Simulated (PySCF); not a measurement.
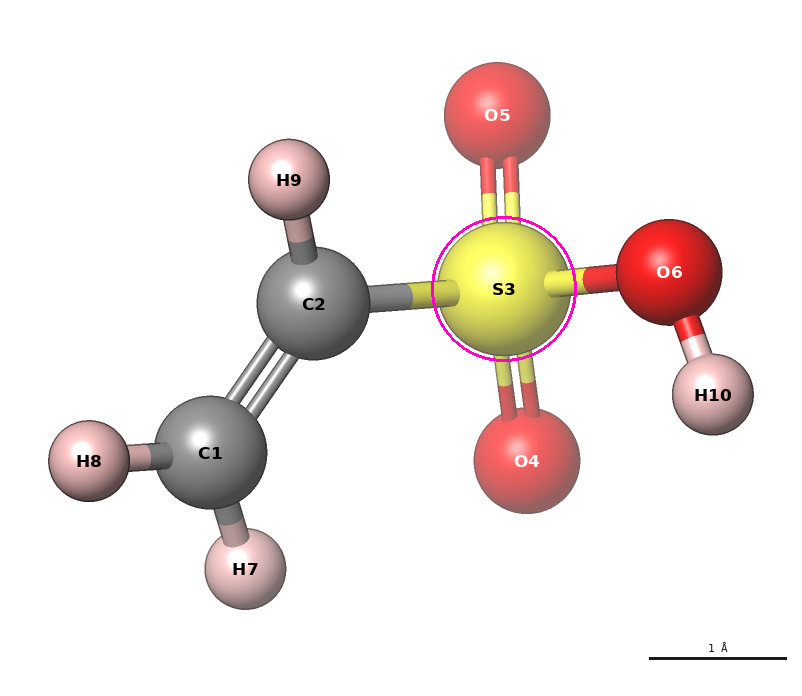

Orthographic view. Distant atoms are faded towards the background colour. The computed structure is the end point of a PBE0-D3(BJ)/def2-SVP optimisation. No frequency run is at hand to confirm it as a minimum.

Q: Name the neighbours of the circled atom.

A: The circled atom is S3; it is bonded to C2, O4, O5, O6.

Q: Of C2 and S3, which is nearer the viewer?

A: C2; the bond to S3 points away from the viewer, so it looks shorter than its 1.76 Å.

Q: What is the shortest path along bonds from the circled atom to H7?

A: S3–C2–C1–H7, 3 bonds; through space the two are 2.83 Å apart.

The PBE0-D3(BJ)/def2-SVP geometry optimisation behind this (10 atoms in its input) took 64 s (wall time) on one thread (processor not recorded).
